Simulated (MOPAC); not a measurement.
# GeSiH6Se (SMILES [SiH3][Se][GeH3]): PM6

What is the vertical ionisation energy of GeSiH6Se at PM6? 

The results are computed with MOPAC 23.2.5.

5 further runs of the same task are left out: 5 set aside as unsound or not needed.

### Step 1. The molecule

GeSiH6Se has 9 atoms, charge 0, and is taken as a singlet. SMILES: `[SiH3][Se][GeH3]`. Geometry: optimised at PM6.

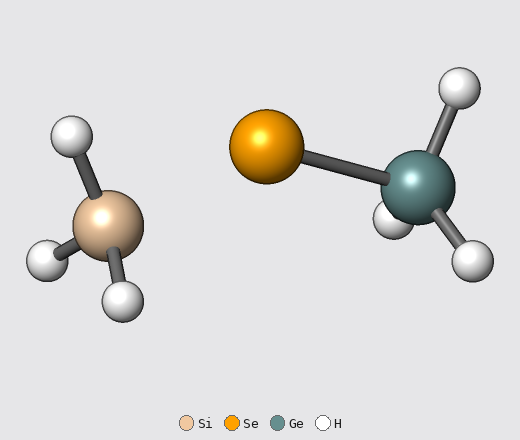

Viewed from a chosen angle; silicon light orange, selenium orange, germanium teal, hydrogen white.

### Step 2. Vibrational wavenumbers at PM6

Input file mol.mop:

```
PM6 THERMO FORCE AUX(PRECISION=9) THREADS=1
GeH6SeSi

Si    -1.020146 +1     1.283906 +1    -1.950518 +1
Se     0.906146 +1     0.484094 +1    -0.335521 +1
Ge     1.279708 +1    -1.013616 +1     1.678653 +1
H     -1.620746 +1     0.185906 +1    -2.751035 +1
H     -0.110920 +1     2.145252 +1    -2.758863 +1
H     -2.083282 +1     2.065694 +1    -1.268101 +1
H      0.955080 +1    -2.449593 +1     1.302668 +1
H      2.771197 +1    -0.724705 +1     1.782911 +1
H      0.467351 +1    -0.489900 +1     2.851071 +1
```

The run is started by

```
$ mopac mol.mop
```

mol.out:

```text
MOPAC v23.2.5
PM6 CALCULATION RESULTS
[...]
           Empirical Formula: H6 Si Se Ge  =     9 atoms
      MOLECULAR POINT GROUP   :   Cs
[...]
 DIPOLE           X         Y         Z       TOTAL
 POINT-CHG.    -1.641     0.789    -0.000     1.821
 HYBRID         0.305     0.246    -0.000     0.392
 SUM           -1.336     1.035    -0.000     1.690
          GRADIENT NORM =   0.03481
[...]
          ZERO POINT ENERGY      29.628 KCAL/MOL
[...]
 FREQUENCY            50.23         Ge3 -- H 8         +31.0% (687.1%)      0.0%
[...]
 FREQUENCY            97.47         Si1 -- H 5         +32.3% (387.3%)      0.0%
[...]
 FREQUENCY          2100.94         Si1 -- H 4         +49.8% ( 70.8%)     98.3%
[...]
 FREQUENCY          2265.52         Ge3 -- H 8         +71.6% ( 85.8%)    100.0%
[...]
 FREQUENCY          2273.14         Ge3 -- H 9         +50.0% ( 71.7%)     99.7%
[...]
 FREQUENCY          2369.32         Ge3 -- H 7         +36.0% ( 58.0%)     99.8%
[...]
   TEMP. (K)   PARTITION FUNCTION   H.O.F.    ENTHALPY  HEAT CAPACITY ENTROPY
                                   KCAL/MOL   CAL/MOLE    CAL/K/MOL  CAL/K/MOL
 298.00  VIB.     0.9976D+02                  2941.3535    18.4170    19.0169
         ROT.     0.3081D+06                   888.2803     2.9808    28.0954
         INT.     0.3073D+08                  3829.6338    21.3978    47.1123
         TRA.     0.2446D+28                  1480.4672     4.9680    41.5605
         TOT.                       44.026    5310.1010    26.3659    88.6728
 200.00  VIB.     0.1886D+02                  1374.8465    13.3112    12.7104
         ROT.     0.1694D+06                   596.1613     2.9808    26.9067
[...]
           FORCE CONSTANT IN CARTESIAN COORDINATES (Millidynes/A)
    ATOM   CHEMICAL       X               Y               Z
   NUMBER   SYMBOL  FORCE CONSTANT  FORCE CONSTANT  FORCE CONSTANT
      1      Si        2.083470        4.087005        3.946072
      2      Se        1.266908        1.358295        0.101291
      3      Ge        2.638106        4.067117        4.255711
      4       H        0.596022        0.642790        1.777995
      5       H        0.233223        2.461859        0.277990
      6       H        0.596026        0.642793        1.777988
      7       H        0.209048        1.094818        2.258287
      8       H        1.625637        1.673697        0.231338
      9       H        0.209048        1.094824        2.258281
[...]
 * JOB ENDED NORMALLY *
[...]
```

It took 0.16 s on 1 thread of Intel Xeon Platinum 8375C at 2.90GHz (Ice Lake), shared host.

### Step 3. The doublet cation: the energy at PM6

Input file job.mop:

```
PM6 UHF CHARGE=1 DOUBLET DISP 1SCF AUX(PRECISION=9) THREADS=1
PM6 energy

Si -1.020146 1 1.283906 1 -1.950518 1
Se 0.906146 1 0.484094 1 -0.335521 1
Ge 1.279708 1 -1.013616 1 1.678653 1
H -1.620746 1 0.185906 1 -2.751035 1
H -0.110920 1 2.145252 1 -2.758863 1
H -2.083282 1 2.065694 1 -1.268101 1
H 0.955080 1 -2.449593 1 1.302668 1
H 2.771197 1 -0.724705 1 1.782911 1
H 0.467351 1 -0.489900 1 2.851071 1
```

The run is started by

```
$ mopac job.mop
```

job.out:

```text
MOPAC v23.2.5
PM6 CALCULATION RESULTS
[...]
           Empirical Formula: H6 Si Se Ge  =     9 atoms
      MOLECULAR POINT GROUP   :   Cs
[...]
     SCF FIELD WAS ACHIEVED
[...]
                              SUM =        225.79755 KCAL/MOL = FINAL HEAT OF FORMATION
          TOTAL ENERGY            =       -366.55761 EV
          ELECTRONIC ENERGY       =      -1030.56973 EV
          CORE-CORE REPULSION     =        664.01213 EV
          COSMO AREA              =        156.80 SQUARE ANGSTROMS
          COSMO VOLUME            =        151.50 CUBIC ANGSTROMS
          IONIZATION POTENTIAL    =         13.781425 EV
          ALPHA SOMO LUMO (EV)    =        -14.565 -6.761
          BETA  SOMO LUMO (EV)    =        -13.781 -7.367
          NO. OF ALPHA ELECTRONS  =         10
          NO. OF BETA  ELECTRONS  =          9
          MOLECULAR WEIGHT        =        185.6829         POINT GROUP:  Cs
[...]
                             CARTESIAN COORDINATES
   1   Si       -1.020146000     1.283906000    -1.950518000
   2   Se        0.906146000     0.484094000    -0.335521000
   3   Ge        1.279708000    -1.013616000     1.678653000
   4    H       -1.620746000     0.185906000    -2.751035000
   5    H       -0.110920000     2.145252000    -2.758863000
   6    H       -2.083282000     2.065694000    -1.268101000
   7    H        0.955080000    -2.449593000     1.302668000
   8    H        2.771197000    -0.724705000     1.782911000
   9    H        0.467351000    -0.489900000     2.851071000
           Empirical Formula: H6 Si Se Ge  =     9 atoms
      MOLECULAR POINT GROUP   :   Cs
[...]
              NET ATOMIC CHARGES AND DIPOLE CONTRIBUTIONS
  ATOM NO.   TYPE          CHARGE      No. of ELECS.   s-Pop       p-Pop       d-Pop
    1         Si           0.500685        3.4993     1.25206     1.84127     0.40599
    2         Se           0.154109        5.8459     1.99789     3.84800
    3         Ge          -0.026275        4.0263     1.23872     2.78756
    4          H          -0.000767        1.0008     1.00077
    5          H           0.005964        0.9940     0.99404
    6          H          -0.000763        1.0008     1.00076
    7          H           0.121735        0.8783     0.87827
    8          H           0.123613        0.8764     0.87639
    9          H           0.121700        0.8783     0.87830
 DIPOLE           X         Y         Z       TOTAL
 POINT-CHG.    -2.979     1.441    -2.756     4.307
 HYBRID         0.166    -0.227     0.339     0.440
 SUM           -2.813     1.214    -2.417     3.902
[...]
                    (S**2)  =    0.784005
[...]
 * JOB ENDED NORMALLY *
[...]
```

It took 0.04 s on 1 thread of Intel Xeon Platinum 8375C at 2.90GHz (Ice Lake), shared host.

### Step 4. What came out

At PM6:

```
                                          quantity           value
                     run 2, PM6: heat of formation   44.0 kcal/mol
            run 2, PM6: lowest harmonic wavenumber         50 cm⁻¹
           run 2, PM6: highest harmonic wavenumber       2369 cm⁻¹
                     run 2, PM6: zero-point energy    124.0 kJ/mol
                      doublet cation: total energy    -13.47074 Eh
        doublet cation: HOMO energy (over α and β)       -13.78 eV
        doublet cation: LUMO energy (over α and β)        -7.37 eV
                 doublet cation: heat of formation  225.8 kcal/mol
                              doublet cation: ⟨S²⟩           0.784
vertical ionisation energy (to the doublet cation)        7.882 eV
```

**Reading.** Removing an electron at fixed nuclei costs 7.88 eV (761 kJ/mol). All 21 modes (run 2, PM6) are real, so the shape is a minimum at this level.
